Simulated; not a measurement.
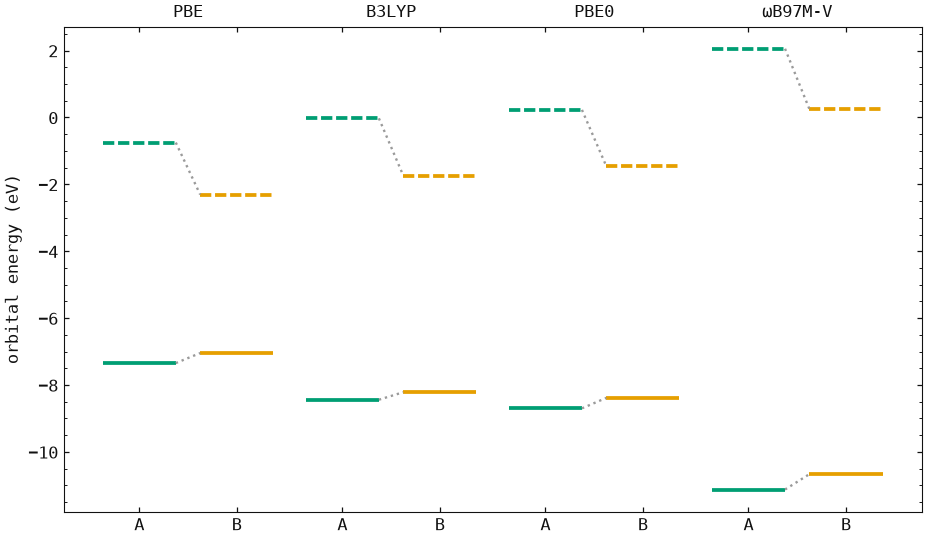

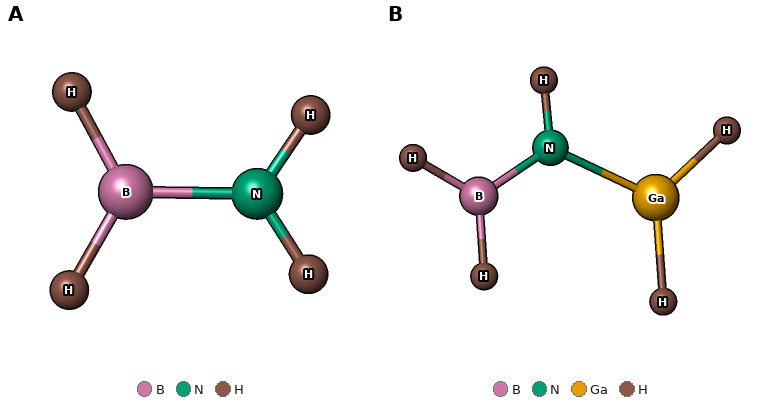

One change: A, BNH₄ (SMILES BN), becomes B, GaBNH₅ (SMILES B[NH][GaH2]). H on N is replaced by GaH₂. HOMO (solid) and LUMO (dashed) computed in def2-TZVPP at PBE0-D4/def2-TZVP geometries, both minima by their frequencies, gas phase. Empty levels above zero depend strongly on the basis.

> What does the change do to HOMO and LUMO?

PBE: the HOMO rises by 0.30 eV, the LUMO falls by 1.55 eV, and the separation goes from 6.59 to 4.74 eV. B3LYP: the HOMO rises by 0.22 eV, the LUMO falls by 1.71 eV, and the separation goes from 8.41 to 6.48 eV. PBE0: the HOMO rises by 0.31 eV, the LUMO falls by 1.68 eV, and the separation goes from 8.92 to 6.93 eV. ωB97M-V: the HOMO rises by 0.46 eV, the LUMO falls by 1.80 eV, and the separation goes from 13.18 to 10.91 eV.

> Do the functionals agree on the effect?

They agree on the direction for both levels; the HOMO shift lies between 0.22 and 0.46 eV and the LUMO shift between −1.80 and −1.55 eV, while the separations themselves differ by up to 6.6 eV between functionals.
